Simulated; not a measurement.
# armchair BAs nanoribbon (N = 3, H edges): bands under strain, part 2 of 3

Aim: is the armchair BAs nanoribbon (N = 3, H edges) a metal or a semiconductor?

DFT PBE, plane waves, PAW; relaxation of a wire's period (the session's first sound run).

So far. Step 2 (The relaxed wire): The cell's length comes to 5.914 Å with spin left out.

**3. Bands of the perfect wire**

This step: DFT PBE, plane waves, PAW; bands of a perfect wire.

At the relaxed period the bands are computed along the axis; those that cross an energy going forward count the channels that a perfect wire would open there.

input.yaml reads:

```yaml
crystal:
  lattice:
    - [12.993, 0.0, 0.0]
    - [0.0, 7.0, 0.0]
    - [0.0, 0.0, 5.9140757977]
  atoms:
    - { symbol: B, position: [0.369814341, 0.5, 0.001954428] }
    - { symbol: B, position: [0.630177639, 0.5, 0.001954428] }
    - { symbol: As, position: [0.375766649, 0.5, 0.325962374] }
    - { symbol: As, position: [0.624225331, 0.5, 0.325962374] }
    - { symbol: H, position: [0.275960502, 0.5, 0.454242887] }
    - { symbol: H, position: [0.724031478, 0.5, 0.454242887] }
    - { symbol: B, position: [0.49999599, 0.5, 0.506657109] }
    - { symbol: As, position: [0.49999599, 0.5, 0.840919262] }
    - { symbol: H, position: [0.288748765, 0.5, 0.907147363] }
    - { symbol: H, position: [0.711243215, 0.5, 0.907147363] }
kpoints:
  mp_grid: { grid: [1, 1, 14] }
  band_path: { path: ["Γ", Z], npoints: 90 }
scf:
  occupations: { method: fermi_dirac, width: 0.05 }
hamiltonian:
  xc: pbe
output:
  dos: { e_range: [-5, 4] }
  write_potential: true
  write_density: true
  volumetric_format: npy
```

Run with:

```
> dft run input.yaml --threads 4 --pin off --max-ram 16384MiB --backend cpu --events-out ev --progress --plain --runs-dir out
```

Numbers of over 12 decimals in the logs are rounded to 6 here.

The program printed:

```text
[...]
Crystal: 10 atoms, lattice volume = 537.891 Å³
Basis set: ecut = 420 eV, 10559 PW (Γ)
Bands: 39, of which v1, the nominal top of the filled ones, is band 29 counted from 1 (28 counted from 0)
Symmetry: 4 space group operations
[...]
k-points: 8 of 14 (time reversal used)
[...]
SCF iter   1: F=—  HF=-15096.688539 eV  |F-HF|=—  |Δ(HF+E_count)|=         —  Δρ=1.42e-3  dr2=2.53e-2  ethr=1.77e-3  ⟨swp⟩=7.5  Hψ=1479  notcnv=0  defer=5
[...]
SCF iter   7: F=-15096.705963 eV  HF=-15096.705963 eV  |F-HF|=1.36e-7  |Δ(HF+E_count)|=   4.20e-6  Δρ=3.51e-6  dr2=7.88e-8  ethr=1.72e-10  ⟨swp⟩=12.1  Hψ=1430  notcnv=0
SCF 1 converged in 7 iterations: F = -15096.705963 eV  dr2 = 7.88e-8
[...]
NSCF: frozen V_eff on 91 k-points
WARN: The output density's exchange-correlation potential varies sharply where the density is thin. Do not read a vacuum level from v_tot or v_xc, or from such a field of the output density. On a cell that repeats whose density bears no net charge and no dipole along the vacuum's axis use v_es (v_loc + v_h of the components); under efield.dipole_correction with no amplitude use v_es + v_field, which holds any externa [...]
SCF converged after 7 iterations
Free energy (F): -15096.705963 eV
[...]
Internal energy: -15096.705963 eV  (E = F + TS)
E sigma→0 (E₀):  -15096.705963 eV
Entropy (-TS):   -0.000000 eV (-0.000 meV/atom)
Fermi energy:    -1.685778 eV
[...]
--- Band table (eV; the first three rows and the last of 8) ---
  k-point 0: bands = [... 25 lower, -4.8822, -4.7154, -3.3040, -2.3719, -1.0012, 0.3573, 0.9066, 1.5023, ... 6 higher]
  k-point 1: bands = [... 25 lower, -4.9043, -4.7364, -3.2982, -2.4913, -0.8712, 0.3279, 0.8956, 1.5173, ... 6 higher]
  k-point 2: bands = [... 25 lower, -4.9671, -4.8086, -3.2814, -2.7636, -0.5679, 0.2476, 0.8576, 1.5599, ... 6 higher]
  k-point 7: bands = [... 25 lower, -5.3811, -4.4683, -4.1405, -3.1751, -0.1780, 0.8465, 1.0363, 1.1517, ... 6 higher]
```

Wall time 27 s (4 threads of Arm Neoverse V1, shared host); peak memory 1.4 GiB; 1.7 min of CPU time.

In the SCF lines HF is the Harris–Foulkes energy and dr2 the Hartree energy of the density residual, in eV; the loop may stop once dr2 is under the threshold and the program's other checks hold. Hψ counts applications of the Hamiltonian.

This step gave:

```yaml
band_gap: 1.371 eV
```

Electronic bands along the path, in eV, zero at the Fermi level:

```tsv
point	band 26	band 27	band 28	band 29	band 30	band 31	band 32	band 33
Γ	-3.20	-3.03	-1.62	-0.69	0.68	2.04	2.59	3.19
Z	-3.70	-2.78	-2.45	-1.49	1.51	2.53	2.72	2.84
```

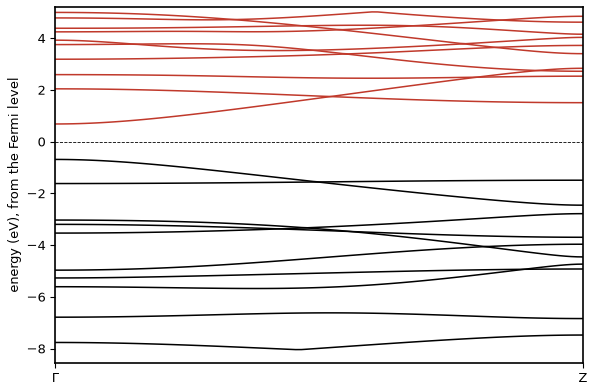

Electronic bands along the path; lines of filled and empty bands in two colours.

The gap is 1.37 eV, with spin left out.

On this path the gap is direct, 1.37 eV, with the valence top at Γ and the conduction bottom at Γ.

**4. At a strained period, period over the relaxed period 0.96, k-mesh 1×1×11**

This step: DFT PBE, plane waves, PAW; relaxation at a fixed period.

The period is set to 0.96 times the relaxed one and the atoms relax within it: strain changes bond lengths and angles, which shifts the bands against each other. Against the first PBE run of this kind, the mesh along the wire has 11 points against 14.

The cell differs from the one that the last finished run ended in (c 5.914 → 5.678 Å).

input.yaml, as its differences from that of step 3:

```diff
@@ -4,3 +4,3 @@
     - [0.0, 7.0, 0.0]
-    - [0.0, 0.0, 5.9140757977]
+    - [0.0, 0.0, 5.6775127658]
   atoms:
@@ -17,3 +17,3 @@
 kpoints:
-  mp_grid: { grid: [1, 1, 14] }
+  mp_grid: { grid: [1, 1, 11] }
   band_path: { path: ["Γ", Z], npoints: 90 }
@@ -23,6 +23,6 @@
   xc: pbe
+relax:
+  max_steps: 40
+  f_tol: 0.02
 output:
-  dos: { e_range: [-5, 4] }
-  write_potential: true
-  write_density: true
-  volumetric_format: npy
+  stress: true
```

The program printed:

```text
Warning: output.stress: scf.convergence.dr2_threshold = 1e-7 eV (the SCF's general default) is looser than the 1e-9 eV advised for a printed stress (1e-10 eV for each atom of the cell: 10). What an SCF threshold leaves in a stress goes as its square root, and in the free energy as the threshold itself, and one threshold admits the most on a small cell: [figures from the program's tests cut] Every solve of this run an [...]
[...]
Crystal: 10 atoms, lattice volume = 516.375 Å³
Basis set: ecut = 420 eV, 10103 PW (Γ), exchange–correlation on 180×96×80 points (8 copies of the dense FFT grid, shifted against one another)
Bands: 39, of which v1, the nominal top of the filled ones, is band 29 counted from 1 (28 counted from 0)
Symmetry: 4 space group operations
[...]
k-points: 6 of 11 (time reversal used)
[...]
SCF iter   1: F=—  HF=-15096.459667 eV  |F-HF|=—  |Δ(HF+E_count)|=         —  Δρ=1.48e-3  dr2=3.64e-2  ethr=1.77e-3  ⟨swp⟩=7.7  Hψ=1096  notcnv=0  defer=8
[...]
SCF iter   6: F=-15096.473373 eV  HF=-15096.473371 eV  |F-HF|=2.01e-6  |Δ(HF+E_count)|=   5.36e-6  Δρ=1.25e-5  dr2=1.22e-6  ethr=1.40e-8  ⟨swp⟩=3.0  Hψ=782  notcnv=0
SCF 1 converged in 6 iterations: F = -15096.473373 eV  dr2 = 1.22e-6
[...]
relax step   1: F+E_penalty+E_count = -15096.47337303 eV  Δ(F+E_penalty+E_count) = +0.000e0 eV  max|allowed force component| = 9.776e-1 eV/Å  Δτ_max = 0.0000 Å  (6 SCF iters, dr2 threshold 1.00e-5 eV, accepted)
[...]
SCF iter   5: F=-15096.579148 eV  HF=-15096.579151 eV  |F-HF|=3.40e-6  |Δ(HF+E_count)|=   2.20e-5  Δρ=4.20e-5  dr2=1.25e-5  ethr=1.03e-7  ⟨swp⟩=3.0  Hψ=836  notcnv=0
SCF 2 converged in 5 iterations: F = -15096.579148 eV  dr2 = 1.25e-5
relax step   2: F+E_penalty+E_count = -15096.57914754 eV  Δ(F+E_penalty+E_count) = -1.058e-1 eV  max|allowed force component| = 4.069e-1 eV/Å  Δτ_max = 0.0689 Å  (5 SCF iters, dr2 threshold 5.97e-5 eV, accepted)
SCF iter   1: F=—  HF=-15096.607822 eV  |F-HF|=—  |Δ(HF+E_count)|=         —  Δρ=2.68e-3  dr2=3.08e-2  ethr=6.11e-4  ⟨swp⟩=4.0  Hψ=538  notcnv=0  defer=17
[...]
SCF iter   5: F=-15096.601086 eV  HF=-15096.601088 eV  |F-HF|=2.04e-6  |Δ(HF+E_count)|=   9.76e-6  Δρ=2.87e-5  dr2=6.43e-6  ethr=1.78e-8  ⟨swp⟩=4.0  Hψ=914  notcnv=0
SCF 3 converged in 5 iterations: F = -15096.601086 eV  dr2 = 6.43e-6
relax step   3: F+E_penalty+E_count = -15096.60108578 eV  Δ(F+E_penalty+E_count) = -2.194e-2 eV  max|allowed force component| = 4.780e-2 eV/Å  Δτ_max = 0.0491 Å  (5 SCF iters, dr2 threshold 1.03e-5 eV, accepted)
SCF iter   1: F=—  HF=-15096.601308 eV  |F-HF|=—  |Δ(HF+E_count)|=         —  Δρ=1.40e-4  dr2=8.19e-5  ethr=2.08e-6  ⟨swp⟩=2.0  Hψ=457  notcnv=0  defer=17
[...]
SCF iter   5: F=-15096.601267 eV  HF=-15096.601267 eV  |F-HF|=2.28e-9  |Δ(HF+E_count)|=   3.06e-9  Δρ=1.78e-6  dr2=1.61e-8  ethr=1.72e-10  ⟨swp⟩=5.0  Hψ=708  notcnv=0
SCF 4 converged in 5 iterations: F = -15096.601267 eV  dr2 = 1.61e-8
relax step   4: F+E_penalty+E_count = -15096.60126678 eV  Δ(F+E_penalty+E_count) = -1.810e-4 eV  max|allowed force component| = 1.107e-2 eV/Å  Δτ_max = 0.0028 Å  (5 SCF iters, accepted)
[...]
the band table was solved once a step of the walk had ended and its energy, with any forces and stress, was formed, with the checks that follow a solve (1299 applications of the Hamiltonian). They found nothing against the state; the energy, forces and stress were not computed again (output.eigenvalues in the input reference)
[...]
SCF converged after 5 iterations
Free energy (F): -15096.601267 eV
[...]
Internal energy: -15096.601266 eV  (E = F + TS)
E sigma→0 (E₀):  -15096.601266 eV
Entropy (-TS):   -0.000001 eV (-0.000 meV/atom)
Fermi energy:    -1.457816 eV
[...]
--- Forces (eV/Å), atoms counted from 1 ---
  atom   1  B     -0.00448567     0.00000000    -0.00742750
  atom   2  B      0.00448567    -0.00000000    -0.00742750
  atom   3  As     0.00110151     0.00000000    -0.00354547
  atom   4  As    -0.00110151    -0.00000000    -0.00354547
  atom   5  H      0.00450818    -0.00000000    -0.00013374
  atom   6  H     -0.00450818    -0.00000000    -0.00013374
  atom   7  B     -0.00000000    -0.00000000     0.00567811
  atom   8  As    -0.00000000     0.00000000     0.01107066
  atom   9  H      0.00449806     0.00000000     0.00273374
  atom  10  H     -0.00449806    -0.00000000     0.00273374
  max |Σ_I F_I| component: 2.84e-6 eV/Å
--- Stress (GPa, compression-positive) ---
       -0.010111      -0.000000      -0.000000
       -0.000000       0.267395      -0.000000
       -0.000000      -0.000000       1.599371
  P = ⅓ Tr σ = 0.6189 GPa (6.189 kbar)
--- Band table (eV; the first three rows and the last of 6) ---
  k-point 0: bands = [... 25 lower, -4.7764, -4.5321, -3.2863, -2.0954, -0.8204, 0.5491, 0.9416, 1.5938, ... 6 higher]
  k-point 1: bands = [... 25 lower, -4.8241, -4.5338, -3.2737, -2.3041, -0.6046, 0.4874, 0.9429, 1.6214, ... 6 higher]
  k-point 2: bands = [... 25 lower, -4.9515, -4.5823, -3.2388, -2.7231, -0.1641, 0.3293, 0.9341, 1.6991, ... 6 higher]
  k-point 5: bands = [... 25 lower, -5.1903, -4.4198, -3.9667, -3.1136, -0.1309, 1.0101, 1.2380, 1.4347, ... 6 higher]
--- Relaxed structure (4 steps of the walk, 4 accepted, 0 SCFs on fresh bases) ---
  F+E_penalty+E_count = -15096.60126678 eV   max|allowed force component| = 1.107e-2 eV/Å
  atoms:
    - { symbol: B, position: [0.366801, 0.500000, -0.00369579] }
    - { symbol: B, position: [0.633191, 0.500000, -0.00369579] }
    - { symbol: As, position: [0.372606, 0.500000, 0.330296] }
    - { symbol: As, position: [0.627386, 0.500000, 0.330296] }
    - { symbol: H, position: [0.275841, 0.500000, 0.474484] }
    - { symbol: H, position: [0.724151, 0.500000, 0.474484] }
    - { symbol: B, position: [0.49999599, 0.500000, 0.502673] }
    - { symbol: As, position: [0.49999599, 0.500000, 0.844590] }
    - { symbol: H, position: [0.288093, 0.500000, 0.888380] }
    - { symbol: H, position: [0.711899, 0.500000, 0.888380] }
```

Elapsed: 31 s, on 4 threads; peak memory 1.4 GiB.

Step by step:

```tsv
step	energy less that of the first step (eV)	largest force component (eV/Å)
1	0.0000	0.9776
2	-0.1058	0.4069
3	-0.1277	0.0478
4	-0.1279	0.0111
```

Forces are held to the 4 operations that the run works with; a distortion that breaks them can't arise in this run.

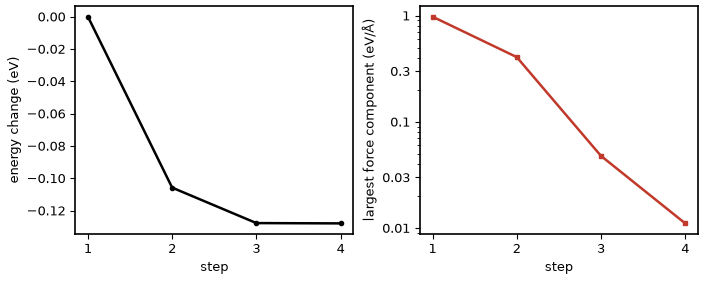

Energy and largest force along the relaxation.

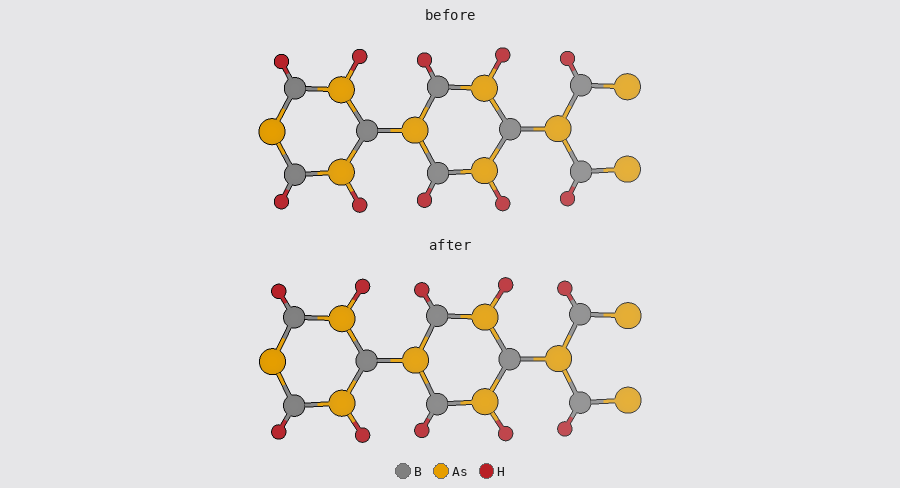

The structure before and after the relaxation, drawn at the same scale.

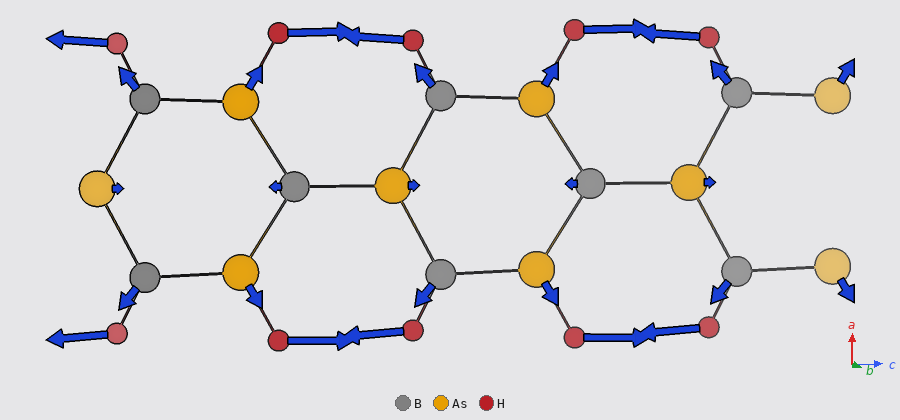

Displacements in the relaxation, exaggerated; the longest in the cell stands for 0.11 Å. 1×1×2 cells are drawn. Some periodic images of atoms are drawn too.

The atoms that moved most (Å):

```tsv
atom	dx	dy	dz	length
H5	-0.002	0.000	0.115	0.115
H6	0.002	0.000	0.115	0.115
H9	-0.009	0.000	-0.107	0.107
H10	0.009	0.000	-0.107	0.107
B2	0.039	0.000	-0.032	0.051
B1	-0.039	0.000	-0.032	0.051
As3	-0.041	0.000	0.025	0.048
As4	0.041	0.000	0.025	0.048
```

Final coordinates:

```xyz
10
Lattice="12.9930 0.0000 0.0000 0.0000 7.0000 0.0000 0.0000 0.0000 5.6775" Properties=species:S:1:pos:R:3
B     4.7658    3.5000   -0.0210
B     8.2271    3.5000   -0.0210
As    4.8413    3.5000    1.8753
As    8.1516    3.5000    1.8753
H     3.5840    3.5000    2.6939
H     9.4089    3.5000    2.6939
B     6.4964    3.5000    2.8539
As    6.4964    3.5000    4.7952
H     3.7432    3.5000    5.0438
H     9.2497    3.5000    5.0438
```

This step gave:

```
band gap : 1.275 eV
```

The electronic bands at the labelled points (eV, zero at the Fermi level):

```tsv
point	band 26	band 27	band 28	band 29	band 30	band 31	band 32	band 33
Γ	-3.32	-3.07	-1.83	-0.64	0.64	2.01	2.40	3.05
Z	-3.72	-2.89	-2.60	-1.65	1.31	2.48	2.79	2.86
```

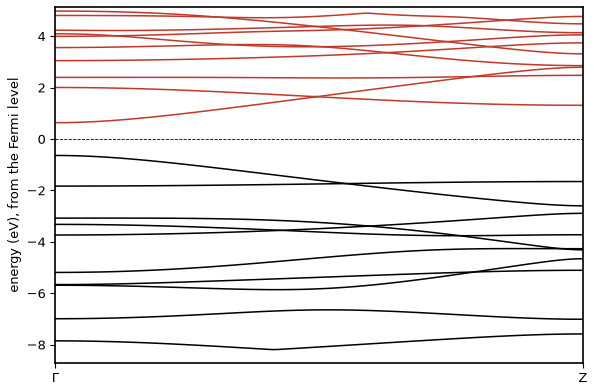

Electronic bands along the path; lines of filled and empty bands in two colours.

The gap is 1.27 eV, against 1.37 eV under PBE at the relaxed period.

**5. Strain along the wire, period over the relaxed period 0.98, k-mesh 1×1×11**

The period is set to 0.98 times the relaxed one and the atoms relax within it: strain changes bond lengths and angles, which shifts the bands against each other. Against the first PBE run of this kind, the mesh along the wire has 11 points against 14.

The cell differs from the one that the last finished run ended in (c 5.678 → 5.796 Å).

input.yaml, as its differences from that of step 4:

```diff
@@ -4,3 +4,3 @@
     - [0.0, 7.0, 0.0]
-    - [0.0, 0.0, 5.6775127658]
+    - [0.0, 0.0, 5.7957942818]
   atoms:
```

The program printed:

```text
[...]
Crystal: 10 atoms, lattice volume = 527.133 Å³
Basis set: ecut = 420 eV, 10367 PW (Γ), exchange–correlation on 180×96×80 points (8 copies of the dense FFT grid, shifted against one another)
Bands: 39, of which v1, the nominal top of the filled ones, is band 29 counted from 1 (28 counted from 0)
Symmetry: 4 space group operations
[...]
- { symbol: As, position: [0.374276, 0.500000, 0.327980] }
    - { symbol: As, position: [0.625716, 0.500000, 0.327980] }
    - { symbol: H, position: [0.276019, 0.500000, 0.464347] }
    - { symbol: H, position: [0.723973, 0.500000, 0.464347] }
    - { symbol: B, position: [0.49999599, 0.500000, 0.505008] }
    - { symbol: As, position: [0.49999599, 0.500000, 0.842772] }
    - { symbol: H, position: [0.288330, 0.500000, 0.897761] }
    - { symbol: H, position: [0.711662, 0.500000, 0.897761] }
[key lines of the parts left out:]
SCF converged after 3 iterations
Free energy (F): -15096.680182 eV
Fermi energy:    -1.576261 eV
P = ⅓ Tr σ = 0.3443 GPa (3.443 kbar)
```

Elapsed: 30 s, on 4 threads; peak memory 1.4 GiB; 2 min of CPU time.

Relaxation path:

```tsv
step	energy less that of the first step (eV)	largest force component (eV/Å)
1	0.0000	0.4288
2	-0.0250	0.1757
3	-0.0297	0.0198
4	-0.0297	0.0197
```

The run keeps the 4 symmetry operations that it works with, so distortions that break them were not tested.

The atoms that moved most (Å):

```tsv
atom	dx	dy	dz	length
H6	-0.001	0.000	0.059	0.059
H5	0.001	0.000	0.059	0.059
H9	-0.005	0.000	-0.054	0.055
H10	0.005	0.000	-0.054	0.055
B2	0.020	0.000	-0.016	0.026
B1	-0.020	0.000	-0.016	0.026
As3	-0.019	0.000	0.012	0.023
As4	0.019	0.000	0.012	0.023
```

Final coordinates:

```cif
data_structure
_symmetry_space_group_name_H-M 'P 1'
_symmetry_Int_Tables_number 1
_cell_length_a 12.9930
_cell_length_b 7.0000
_cell_length_c 5.7958
_cell_angle_alpha 90.000
_cell_angle_beta 90.000
_cell_angle_gamma 90.000
_cell_volume 527.13
loop_
_atom_site_label
_atom_site_type_symbol
_atom_site_fract_x
_atom_site_fract_y
_atom_site_fract_z
_atom_site_occupancy
B1 B 0.36828 0.50000 0.99912 1
B2 B 0.63171 0.50000 0.99912 1
As3 As 0.37428 0.50000 0.32798 1
As4 As 0.62572 0.50000 0.32798 1
H5 H 0.27602 0.50000 0.46435 1
H6 H 0.72397 0.50000 0.46435 1
B7 B 0.50000 0.50000 0.50501 1
As8 As 0.50000 0.50000 0.84277 1
H9 H 0.28833 0.50000 0.89776 1
H10 H 0.71166 0.50000 0.89776 1
```

The gap is 1.33 eV, against 1.37 eV under PBE at the relaxed period.

**6. Strain along the wire, period over the relaxed period 1.02, k-mesh 1×1×10**

The period is set to 1.02 times the relaxed one and the atoms relax within it: strain changes bond lengths and angles, which shifts the bands against each other. Against the first PBE run of this kind, the mesh along the wire has 10 points against 14.

The cell differs from the one that the last finished run ended in (c 5.796 → 6.032 Å).

input.yaml, as its differences from that of step 5:

```diff
@@ -4,3 +4,3 @@
     - [0.0, 7.0, 0.0]
-    - [0.0, 0.0, 5.7957942818]
+    - [0.0, 0.0, 6.0323573137]
   atoms:
@@ -17,3 +17,3 @@
 kpoints:
-  mp_grid: { grid: [1, 1, 11] }
+  mp_grid: { grid: [1, 1, 10] }
   band_path: { path: ["Γ", Z], npoints: 90 }
```

The program printed:

```text
[...]
Crystal: 10 atoms, lattice volume = 548.649 Å³
Basis set: ecut = 420 eV, 10757 PW (Γ), exchange–correlation on 180×96×90 points (8 copies of the dense FFT grid, shifted against one another)
Bands: 39, of which v1, the nominal top of the filled ones, is band 29 counted from 1 (28 counted from 0)
Symmetry: 4 space group operations
[...]
- { symbol: As, position: [0.377220, 0.500000, 0.324033] }
    - { symbol: As, position: [0.622772, 0.500000, 0.324033] }
    - { symbol: H, position: [0.275922, 0.500000, 0.444260] }
    - { symbol: H, position: [0.724070, 0.500000, 0.444260] }
    - { symbol: B, position: [0.499996, 0.500000, 0.508002] }
    - { symbol: As, position: [0.499996, 0.500000, 0.839233] }
    - { symbol: H, position: [0.289113, 0.500000, 0.916551] }
    - { symbol: H, position: [0.710879, 0.500000, 0.916551] }
[key lines of the parts left out:]
SCF converged after 2 iterations
Free energy (F): -15096.682523 eV
Fermi energy:    -1.791247 eV
P = ⅓ Tr σ = -0.1478 GPa (-1.478 kbar)
```

It took 32 s on 4 threads; peak memory 1.4 GiB.

Step by step:

```tsv
step	energy less that of the first step (eV)	largest force component (eV/Å)
1	0.0000	0.3079
2	-0.0227	0.1165
3	-0.0259	0.0159
4	-0.0259	0.0159
```

The run keeps the 4 symmetry operations that it works with, so distortions that break them were not tested.

The atoms that moved most (Å):

```tsv
atom	dx	dy	dz	length
H6	0.000	0.000	-0.060	0.060
H5	0.000	0.000	-0.060	0.060
H9	0.005	0.000	0.057	0.057
H10	-0.005	0.000	0.057	0.057
B1	0.021	0.000	0.016	0.026
B2	-0.021	0.000	0.016	0.026
As4	-0.019	0.000	-0.012	0.022
As3	0.019	0.000	-0.012	0.022
```

Final coordinates:

```xyz
10
Lattice="12.9930 0.0000 0.0000 0.0000 7.0000 0.0000 0.0000 0.0000 6.0324" Properties=species:S:1:pos:R:3
B     4.8255    3.5000    0.0280
B     8.1674    3.5000    0.0280
As    4.9012    3.5000    1.9547
As    8.0917    3.5000    1.9547
H     3.5851    3.5000    2.6799
H     9.4078    3.5000    2.6799
B     6.4964    3.5000    3.0645
As    6.4964    3.5000    5.0626
H     3.7564    3.5000    5.5290
H     9.2365    3.5000    5.5290
```

The gap is 1.41 eV, against 1.37 eV under PBE at the relaxed period.

(Part 2 of 3 ends here.)

[Logs are printed without paths, hosts, clocks, repeated set-up lines and the standing remarks that a program may print on its own settings, such as how far it seeks lower states.]

[Hosts, paths, dates, database ids (printed as entryN), source tags and the programs' standing remarks are cut or masked in the printed files.]
